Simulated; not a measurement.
System: Po⁶⁴⁺ (Z = 84, 20 electrons), configuration [Ar] 4s2. Computed with the in-house radial solver: scalar-relativistic Kohn-Sham, SCAN, spin-polarised, spherical densities, finite nucleus.

```
Z 84
configuration [Ar] 4s2 3d0 4p0 5s0
relativity scalar-relativistic
functional scan,scan
spin polarised
nucleus finite rms 5.5628 fm
c 137.035999084
```

Wanted: the radial probability densities P² of 4s, 3p and 2p.

2p: outer maximum at 0.0460 bohr, ⟨r⟩ = 0.0591 bohr, 0 nodes, eigenvalue −19.40 keV; 3p: outer maximum at 0.149 bohr, ⟨r⟩ = 0.159 bohr, 1 node, eigenvalue −7743 eV; 4s: outer maximum at 0.304 bohr, ⟨r⟩ = 0.302 bohr, 3 nodes, eigenvalue −4376 eV.

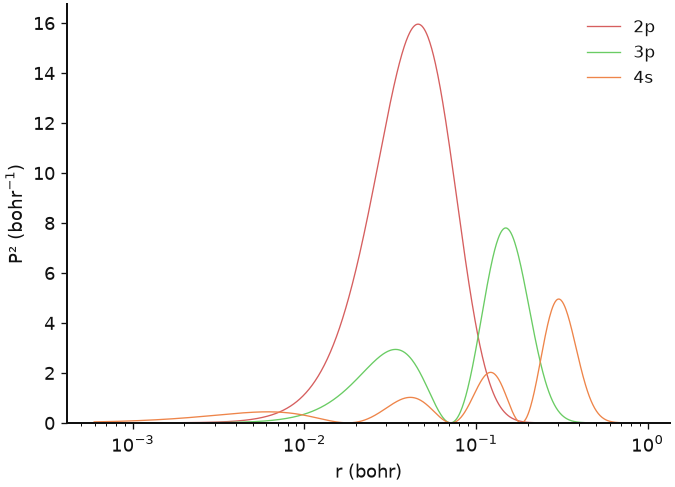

Timing: the run behind this took 1.4 s (wall time) on one thread (processor not recorded).
